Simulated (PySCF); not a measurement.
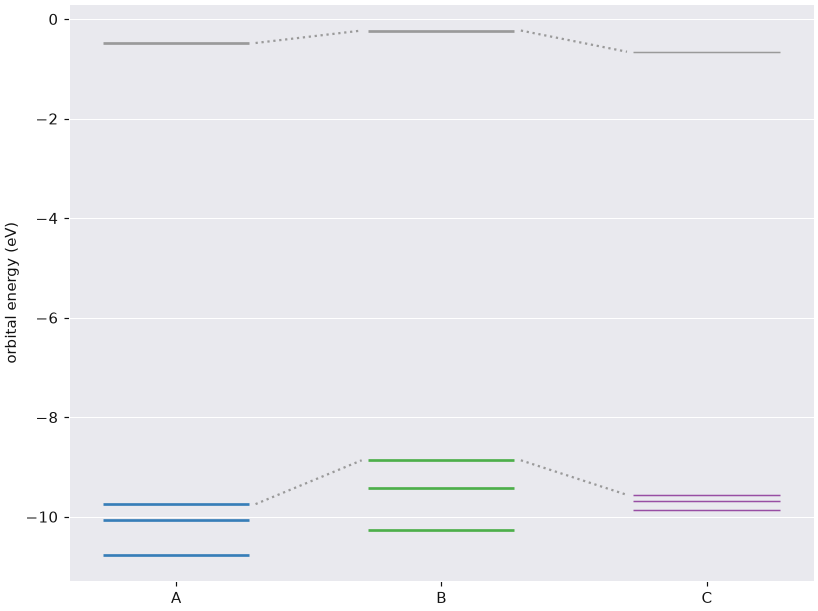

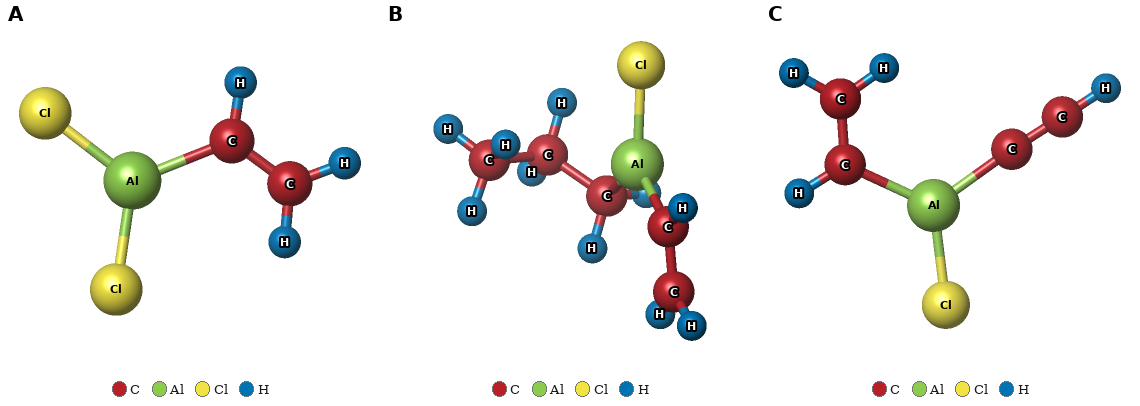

Related molecules: A is C₂H₃AlCl₂, SMILES C=[CH][Al]([Cl])[Cl], singlet; B is C₅H₁₀AlCl, SMILES C=[CH][Al]([Cl])[CH2]CC, singlet; C is C₄H₄AlCl, SMILES C#[C][Al]([Cl])[CH]=C, singlet. Frontier orbital energies, CAM-B3LYP/def2-SVPD with PySCF 2.14.0, at a GFN2-xTB geometry (no frequency check); drawn are at most three filled levels and, in grey, the LUMO with any level within 0.03 eV of it; dotted lines join the HOMOs and the LUMOs.

> What does the change do to the frontier levels?

From A to B the HOMO rises by 0.88 eV and the LUMO rises by 0.25 eV, so the separation goes from 9.27 to 8.64 eV. From A to C the HOMO rises by 0.19 eV and the LUMO falls by 0.18 eV, so the separation goes from 9.27 to 8.90 eV.

Limits of at least one run: one conformer of a flexible molecule; the tight-binding geometry is rougher than a DFT one and adds to the error.

Run times: 3 timed runs behind this (TDDFT CAM-B3LYP/def2-SVPD; inputs of 8 to 17 atoms) took 25 to 99 s of wall time each, on one thread of Arm Neoverse N1. The hosts were shared, so the times are rough.
